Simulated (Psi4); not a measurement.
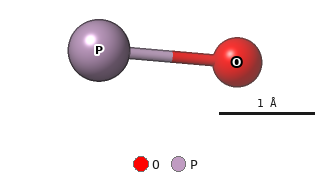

Fig. 1: The input geometry (ball-and-stick view, seen at a tilt). Bond lengths as drawn: O–P 1.52 Å.

## Excited-state calculation of PO

- system: PO (Phosphorus monoxide), multiplicity 2
- method: TDDFT (BP86)/def2-SVP, UKS (Psi4 1.11)

The geometry was optimised with BP86/def2-SVP.

## Input file (job.py)
```python
import psi4

psi4.set_memory(1600000000)
psi4.set_num_threads(1)
psi4.core.set_output_file('op.out', False)

with open('op.xyz') as f:
    atoms = ''.join(f.readlines()[2:])
geom = psi4.geometry('0 2\n' + atoms + '')

psi4.set_options({
    'basis': 'def2-SVP',
    'reference': 'uks',
    'save_jk': True,
})

from psi4.driver.procrouting.response.scf_response import tdscf_excitations
energy_value, wavefunction = psi4.energy("bp86", molecule=geom, return_wfn=True)
states = tdscf_excitations(wavefunction, states=4, tda=False)
for k, s in enumerate(states, 1):
    print(f"root {k}: {s['EXCITATION ENERGY'] * 27.211386:.4f} eV  f = {s['OSCILLATOR STRENGTH (LEN)']:.4f}  {s['SYMMETRY']}")
print(f'total energy {energy_value:.8f} hartree = {energy_value * 27.211386:.5f} eV')
```

## File op.xyz
```
2
OP
O      0.000000     0.000000    -0.041299
P      0.000000     0.000000     1.476417
```

Machine: 1 thread of Intel Xeon (Granite Rapids), 64 GiB of memory available, shared host.

Launched with:
```bash
python job.py
```

## What the program printed
```
=> Loading Basis Set <=

    Name: DEF2-SVP
    Role: ORBITAL
    Keyword: BASIS

         ---------------------------------------------------------
                                   SCF
                              UKS Reference
                        1 Threads,   1525 MiB Core
         ---------------------------------------------------------

  ==> Geometry <==

    Molecular point group: c2v
    Full point group: C_inf_v

    Geometry (in Angstrom), charge = 0, multiplicity = 2:

       Center              X                  Y                   Z               Mass
    ------------   -----------------  -----------------  -----------------  -----------------
         O            0.000000000000     0.000000000000    -1.000866482731    15.994914619570
         P            0.000000000000     0.000000000000     0.516849517269    30.973761998420

  Running in c2v symmetry.

  Rotational constants: A = ************  B =      0.69382  C =      0.69382 [cm^-1]
  Rotational constants: A = ************  B =  20800.25288  C =  20800.25288 [MHz]
  Nuclear repulsion =   41.840018343616329

  Charge       = 0
  Multiplicity = 2
  Electrons    = 23
  Nalpha       = 12
  Nbeta        = 11

  ==> Algorithm <==

  SCF Algorithm Type is DF.
  DIIS enabled.
  MOM disabled.
  Fractional occupation disabled.
  Guess Type is SAD.
  Energy threshold   = 1.00e-06
  Density threshold  = 1.00e-06
  Integral threshold = 1.00e-12

  ==> Primary Basis <==

  Basis Set: DEF2-SVP
    Blend: DEF2-SVP
    Number of shells: 14
    Number of basis functions: 32
    Number of Cartesian functions: 34
    Spherical Harmonics?: true
    Max angular momentum: 2

  ==> DFT Potential <==

   => LibXC <=

    Version 7.1.2

   => Composite Functional: BP86 <=

    BP86 GGA Exchange-Correlation Functional

    Deriv               =              1
    GGA                 =           TRUE
    Meta                =          FALSE

    Exchange Hybrid     =          FALSE
    MP2 Hybrid          =          FALSE

   => Exchange Functionals <=

    1.0000     XC_GGA_X_B88

   => Correlation Functionals <=

    1.0000     XC_GGA_C_P86

   => LibXC Density Thresholds  <==

    XC_GGA_C_P86:  1.00E-15
    XC_GGA_X_B88:  1.00E-15

   => Molecular Quadrature <=

    Radial Scheme          =       TREUTLER
    Pruning Scheme         =           NONE
    Nuclear Scheme         =       TREUTLER

    Blocking Scheme        =         OCTREE
    BS radius alpha        =              1
    Pruning alpha          =              1
    Radial Points          =             75
    Spherical Points       =            302
    Total Points           =          42226
    Total Blocks           =            380
    Max Points             =            256
    Max Functions          =             32
    Weights Tolerance      =       1.00E-15

   => Loading Basis Set <=

    Name: (DEF2-SVP AUX)
    Role: JKFIT
    Keyword: DF_BASIS_SCF

  ==> Integral Setup <==

  DFHelper Memory: AOs need 0.002 GiB; user supplied 1.082 GiB.
  SCF_SUBTYPE=INCORE selected. In-core MEM_DF algorithm will be used.
  Using in-core AOs.

  ==> MemDFJK: Density-Fitted J/K Matrices <==

    J tasked:                   Yes
    K tasked:                    No
    wK tasked:                   No
    Memory [MiB]:              1107
    Algorithm:                 Core
    Schwarz Cutoff:           1E-12
    Mask sparsity (%):       0.1953
    Fitting Condition:        1E-10

   => Auxiliary Basis Set <=

  Basis Set: (DEF2-SVP AUX)
    Blend: DEF2-UNIVERSAL-JKFIT
    Number of shells: 63
    Number of basis functions: 205
    Number of Cartesian functions: 248
    Spherical Harmonics?: true
    Max angular momentum: 4

  Cached 100.0% of DFT collocation blocks in 0.036 [GiB].

  Minimum eigenvalue in the overlap matrix is 3.1075806518E-02.
  Reciprocal condition number of the overlap matrix is 9.9066306147E-03.
    Using symmetric orthogonalization.

  ==> Pre-Iterations <==

  SCF Guess: Superposition of Atomic Densities via on-the-fly atomic UHF (no occupation information).

   -------------------------
    Irrep   Nso     Nmo
   -------------------------
     A1        16      16
     A2         2       2
     B1         7       7
     B2         7       7
   -------------------------
    Total      32      32
   -------------------------

  ==> Iterations <==

                           Total Energy        Delta E     RMS |[F,P]|

   @DF-UKS iter SAD:  -416.06926533376094   -4.16069e+02   0.00000e+00
    Occupation by irrep:
             A1    A2    B1    B2
    DOCC [     7,    0,    2,    2 ]
    SOCC [     0,    0,    1,    0 ]
    NA   [     7,    0,    3,    2 ]
    NB   [     7,    0,    2,    2 ]

   @DF-UKS iter   1:  -416.16911509306271   -9.98498e-02   3.88296e-02 ADIIS/DIIS
   @DF-UKS iter   2:  -413.28524089717735    2.88387e+00   1.14809e-01 ADIIS
    Occupation by irrep:
             A1    A2    B1    B2
    DOCC [     7,    0,    2,    2 ]
    SOCC [     0,    0,    0,    1 ]
    NA   [     7,    0,    2,    3 ]
    NB   [     7,    0,    2,    2 ]

   @DF-UKS iter   3:  -415.95656191405578   -2.67132e+00   5.24801e-02 ADIIS/DIIS
   @DF-UKS iter   4:  -416.39419814025075   -4.37636e-01   8.10294e-03 ADIIS/DIIS
   @DF-UKS iter   5:  -416.40357525219099   -9.37711e-03   3.92377e-04 ADIIS/DIIS
   @DF-UKS iter   6:  -416.40359461870281   -1.93665e-05   2.95143e-04 ADIIS/DIIS
   @DF-UKS iter   7:  -416.40361051768053   -1.58990e-05   3.23627e-05 DIIS
   @DF-UKS iter   8:  -416.40361094177445   -4.24094e-07   1.21721e-05 DIIS
   @DF-UKS iter   9:  -416.40361100876669   -6.69922e-08   3.69373e-06 DIIS
   @DF-UKS iter  10:  -416.40361101823623   -9.46955e-09   1.16392e-06 DIIS
   @DF-UKS iter  11:  -416.40361101897446   -7.38225e-10   8.90485e-08 DIIS
  Energy and wave function converged.

  ==> Post-Iterations <==

   Electrons on quadrature grid:
      Nalpha   =   12.0000020480 ; deviation = 2.048e-06
      Nbeta    =   11.0000015922 ; deviation = 1.592e-06
      Ntotal   =   23.0000036402 ; deviation = 3.640e-06

   @Spin Contamination Metric:   1.701615470E-03
   @S^2 Expected:                7.500000000E-01
   @S^2 Observed:                7.517016155E-01
   @S   Expected:                5.000000000E-01
   @S   Observed:                5.000000000E-01

    Orbital Energies [Eh]
    ---------------------

    Alpha Occupied:

       1A1   -76.404652     2A1   -18.814133     3A1    -6.375082
       1B1    -4.600139     4A1    -4.594014     1B2    -4.593783
       5A1    -0.916185     6A1    -0.499155     2B1    -0.347175
       2B2    -0.345450     7A1    -0.340593     3B2    -0.160491

    Alpha Virtual:

       3B1    -0.156546     8A1     0.012639     9A1     0.203248
       1A2     0.456782    10A1     0.460620     4B2     0.462218
       4B1     0.463431    11A1     0.512120     5B2     0.532881
       5B1     0.534334    12A1     0.748416     6B2     0.927621
       6B1     0.927875    13A1     1.001474    14A1     1.143726
       2A2     2.500992    15A1     2.501987     7B1     2.637041
       7B2     2.639719    16A1     3.132683

    Beta Occupied:

       1A1   -76.402120     2A1   -18.807609     3A1    -6.372471
       1B1    -4.598579     4A1    -4.592578     1B2    -4.586177
       5A1    -0.904925     6A1    -0.478348     2B1    -0.341371
       7A1    -0.328407     2B2    -0.314802

    Beta Virtual:

       3B1    -0.145970     3B2    -0.111864     8A1     0.024811
       9A1     0.218996     4B1     0.470447     4B2     0.494539
      10A1     0.495048     1A2     0.495446    11A1     0.519622
       5B1     0.539272     5B2     0.569574    12A1     0.758263
       6B1     0.931293     6B2     0.949630    13A1     1.011919
      14A1     1.150593    15A1     2.521560     2A2     2.521713
       7B1     2.639643     7B2     2.660848    16A1     3.142489

    Final Occupation by Irrep:
             A1    A2    B1    B2
    DOCC [     7,    0,    2,    2 ]
    SOCC [     0,    0,    0,    1 ]
    NA   [     7,    0,    2,    3 ]
    NB   [     7,    0,    2,    2 ]

  @DF-UKS Final Energy:  -416.40361101897446

   => Energetics <=

    Nuclear Repulsion Energy =             41.8400183436163289
    One-Electron Energy =                -658.1391583125880516
    Two-Electron Energy =                 231.6847645688770854
    DFT Exchange-Correlation Energy =     -31.7892356188798075
    Empirical Dispersion Energy =           0.0000000000000000
    VV10 Nonlocal Energy =                  0.0000000000000000
    Total Energy =                       -416.4036110189744591

  UHF NO Occupations:
  HONO-2 :    2 B2 1.9998236
  HONO-1 :    7 A1 1.9994229
  HONO-0 :    3 B2 1.0000000
  LUNO+0 :    8 A1 0.0005771
  LUNO+1 :    4 B2 0.0001764
  LUNO+2 :    3 B1 0.0000648
  LUNO+3 :    9 A1 0.0000285

Computation Completed

Properties will be evaluated at   0.000000,   0.000000,   0.000000 [a0]

Properties computed using the SCF density matrix

 Multipole Moments:

 ------------------------------------------------------------------------------------
     Multipole            Electronic (a.u.)      Nuclear  (a.u.)        Total (a.u.)
 ------------------------------------------------------------------------------------

 L = 1.  Multiply by 2.5417464519 to convert [e a0] to [Debye]
 Dipole X            :          0.0000000            0.0000000            0.0000000
 Dipole Y            :          0.0000000            0.0000000            0.0000000
 Dipole Z            :          1.2154862           -0.4803478            0.7351384
 Magnitude           :                                                    0.7351384

 ------------------------------------------------------------------------------------

	total time  =          2 seconds =       0.03 minutes

******************************************************************************************
**********                               WARNING                                **********
**********       The names of excited state variables changed between 1.5       **********
**********     and 1.6. For a quick solution, remove the symmetry specifier     **********
**********   from the variable name. For full details, see 'Notes on Psivars'   **********
**********                        in the documentation.                         **********
******************************************************************************************

         ---------------------------------------------------------
                         TDSCF excitation energies
         ---------------------------------------------------------

  ==> Options <==

     Residual threshold  : 1.0000e-04
     Initial guess       : denominators
     Reference           : UHF
     Solver type         : RPA (Hamiltonian)

  ==> Requested Excitations <==

      1 singlet states with A1 symmetry
      1 singlet states with A2 symmetry
      1 singlet states with B1 symmetry
      1 singlet states with B2 symmetry

  ==> Seeking the lowest 1 singlet states with A1 symmetry

                        Generalized Hamiltonian Solver

  ==> Options <==

    Max number of iterations        = 60
    Eigenvector tolerance           = 1.0000e-04
    Max number of expansion vectors = 200

  => Iterations <=
                              Max[D[value]]     Max[|R|]   # vectors
  HamiltonianSolver iter   1:   1.73861e-01  1.02713e-01      4
  HamiltonianSolver iter   2:   3.15434e-03  3.62866e-02      5
  HamiltonianSolver iter   3:   2.75860e-04  6.28662e-03      7
  HamiltonianSolver iter   4:   4.97227e-06  8.12227e-04      9
  HamiltonianSolver iter   5:   7.99403e-08  2.05707e-04     11
  HamiltonianSolver iter   6:   4.05431e-09  5.32748e-05     13      Converged

  ==> Seeking the lowest 1 singlet states with A2 symmetry

                        Generalized Hamiltonian Solver

  ==> Options <==

    Max number of iterations        = 60
    Eigenvector tolerance           = 1.0000e-04
    Max number of expansion vectors = 200

  => Iterations <=
                              Max[D[value]]     Max[|R|]   # vectors
  HamiltonianSolver iter   1:   1.59510e-01  8.16625e-02      4
  HamiltonianSolver iter   2:   3.10562e-03  1.92234e-02      5
  HamiltonianSolver iter   3:   7.07208e-05  5.23537e-03      7
  HamiltonianSolver iter   4:   3.41825e-06  1.27396e-03      9
  HamiltonianSolver iter   5:   2.24910e-07  1.69034e-04     11
  HamiltonianSolver iter   6:   3.84293e-09  2.76773e-05     13      Converged

  ==> Seeking the lowest 1 singlet states with B1 symmetry

                        Generalized Hamiltonian Solver

  ==> Options <==

    Max number of iterations        = 60
    Eigenvector tolerance           = 1.0000e-04
    Max number of expansion vectors = 200

  => Iterations <=
                              Max[D[value]]     Max[|R|]   # vectors
  HamiltonianSolver iter   1:   3.45707e-03  6.48102e-02      4
  HamiltonianSolver iter   2:   3.09316e-03  1.98752e-02      5
  HamiltonianSolver iter   3:   3.32809e-04  2.70051e-03      7
  HamiltonianSolver iter   4:   3.20805e-06  1.41348e-04      9
  HamiltonianSolver iter   5:   8.46735e-09  4.02363e-06     11      Converged

  ==> Seeking the lowest 1 singlet states with B2 symmetry

                        Generalized Hamiltonian Solver

  ==> Options <==

    Max number of iterations        = 60
    Eigenvector tolerance           = 1.0000e-04
    Max number of expansion vectors = 200

  => Iterations <=
                              Max[D[value]]     Max[|R|]   # vectors
  HamiltonianSolver iter   1:   1.51592e-01  9.90238e-02      4
  HamiltonianSolver iter   2:   4.38189e-03  2.05786e-02      5
  HamiltonianSolver iter   3:   7.37708e-05  5.44401e-03      7
  HamiltonianSolver iter   4:   5.28616e-06  1.24146e-03      9
  HamiltonianSolver iter   5:   2.24273e-07  2.01531e-04     11
  HamiltonianSolver iter   6:   7.94048e-09  2.97994e-05     13      Converged

******************************************************************************************
**********                               WARNING                                **********
**********  Length-gauge rotatory strengths are **NOT** gauge-origin invariant  **********
******************************************************************************************

                                    Excitation Energy         Total Energy        Oscillator Strength             Rotatory Strength
     #   Sym: GS->ES (Trans)        au              eV              au          au (length)    au (velocity)    au (length)    au (velocity)
    ---- -------------------- --------------- --------------- --------------- --------------- --------------- --------------- ---------------
     1      B2->B1 (1 A2)      0.00003         0.00076        -416.40358       0.0000          0.0000          0.0000         -0.0000
     2      B2->B2 (1 A1)      0.14713         4.00365        -416.25648       0.0000          0.0000          0.0000         -0.0000
     3      B2->A2 (1 B1)      0.15633         4.25395        -416.24728       0.0001          0.0003          0.0000         -0.0000
     4      B2->A1 (1 B2)      0.17043         4.63753        -416.23318       0.0051          0.0002          0.0000         -0.0000

Contributing excitations and de-excitations
Only contributions with abs(coeff) > 1.00e-01 will be printed:

Excited State    1 (1 B1):   0.00003 au   1633874.89 nm f = 0.0000
Alpha orbitals:
  Sums of squares: Xssq =  3.586928e+01; Yssq =  3.486930e+01; Xssq - Yssq =  9.999761e-01
      3b2 (a) ->   3b1 (a)    5.988541 (3586.262%)
      3b2 (a) <-   3b1 (a)    5.904460 (3486.265%)
Beta orbitals:
  Sums of squares: Xssq =  1.246864e-01; Yssq =  1.246625e-01; Xssq - Yssq =  2.388065e-05
      6a1 (b) ->   1a2 (b)    0.251953 ( 6.348%)
      7a1 (b) ->   1a2 (b)   -0.168195 ( 2.829%)
      2b1 (b) ->   3b2 (b)    0.101225 ( 1.025%)
      2b2 (b) ->   3b1 (b)    0.101597 ( 1.032%)
      6a1 (b) <-   1a2 (b)    0.251939 ( 6.347%)
      7a1 (b) <-   1a2 (b)   -0.168184 ( 2.829%)
      2b1 (b) <-   3b2 (b)    0.101201 ( 1.024%)
      2b2 (b) <-   3b1 (b)    0.101564 ( 1.032%)

Excited State    2 (1 B2):   0.14713 au   309.68 nm f = 0.0000
Alpha orbitals:
  Sums of squares: Xssq =  5.663897e-01; Yssq =  1.036189e-02; Xssq - Yssq =  5.560278e-01
      2b1 (a) ->   3b1 (a)   -0.751217 (56.433%)
Beta orbitals:
  Sums of squares: Xssq =  4.539917e-01; Yssq =  1.001958e-02; Xssq - Yssq =  4.439722e-01
      2b1 (b) ->   3b1 (b)    0.660081 (43.571%)
      2b2 (b) ->   3b2 (b)    0.127780 ( 1.633%)

Excited State    3 (1 A2):   0.15633 au   291.46 nm f = 0.0001
Alpha orbitals:
  Sums of squares: Xssq =  4.677602e-01; Yssq =  4.274375e-03; Xssq - Yssq =  4.634859e-01
      7a1 (a) ->   3b1 (a)   -0.680174 (46.264%)
Beta orbitals:
  Sums of squares: Xssq =  5.406174e-01; Yssq =  4.103276e-03; Xssq - Yssq =  5.365141e-01
      7a1 (b) ->   3b1 (b)    0.732521 (53.659%)

Excited State    4 (1 A1):   0.17043 au   267.35 nm f = 0.0051
Alpha orbitals:
  Sums of squares: Xssq =  9.945180e-01; Yssq =  1.944521e-04; Xssq - Yssq =  9.943235e-01
      3b2 (a) ->   8a1 (a)    0.997110 (99.423%)
Beta orbitals:
  Sums of squares: Xssq =  6.692637e-03; Yssq =  1.016153e-03; Xssq - Yssq =  5.676484e-03

******************************************************************************************
**********                               WARNING                                **********
**********       The names of excited state variables changed between 1.5       **********
**********     and 1.6. For a quick solution, remove the symmetry specifier     **********
**********   from the variable name. For full details, see 'Notes on Psivars'   **********
**********                        in the documentation.                         **********
******************************************************************************************
```

## Standard output
```
root 1: 0.0008 eV  f = 0.0000  A2
root 2: 4.0036 eV  f = 0.0000  A1
root 3: 4.2539 eV  f = 0.0001  B1
root 4: 4.6375 eV  f = 0.0051  B2
total energy -416.40361102 hartree = -11330.91939 eV
```

## Results in brief

- outcome: converged
- total energy: −416.403611 hartree
- basis functions: 32
- ⟨S²⟩: 0.752
- dipole moment: 1.87 D
- wall time: 6 s
- peak memory: 0.23 GiB
